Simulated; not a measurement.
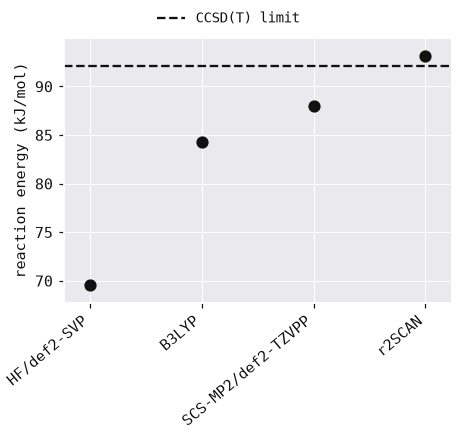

Electronic reaction energy of CH₅BClN (CB(N)Cl) + SnHOBr ([OH][Sn][Br]) [singlet] → CH₃BrOSn (C[O][Sn][Br]) [singlet] + BNH₃Cl (NBCl) (SMILES in brackets) at several levels (functionals in def2-TZVPP unless a basis is named), isolated molecules at PBE0-D4 triple-zeta geometries, minima by their frequencies, no zero-point or thermal terms. The line is frozen-core CCSD(T) at the basis limit (MP2 extrapolated from triple and quadruple zeta, plus CCSD(T) less MP2 in a smaller set). The distance of HF/def2-SVP and SCS-MP2/def2-TZVPP to the limit includes basis error. Core potentials past Kr.

Q: What do zero-point energy and temperature add?

A: Zero-point change 0.3 kJ/mol; at 298.15 K and 1 bar the CCSD(T) limit plus thermal terms gives an enthalpy of reaction of 92.6 and a free energy of 92.0 kJ/mol (harmonic PBE0-D4 modes, ideal gas).

Q: Which level comes closest to the line (CCSD(T) limit), and which misses most?

A: Closest r2SCAN (93.1 kJ/mol), against 92.0 kJ/mol; farthest HF/def2-SVP (69.6 kJ/mol).

Note: no scalar relativity up to krypton; outer-core shells are correlated without core-valence functions, which makes the correlated values less sure; spin-orbit coupling is left out, and with Sn it can shift these values; one conformer of each flexible molecule.
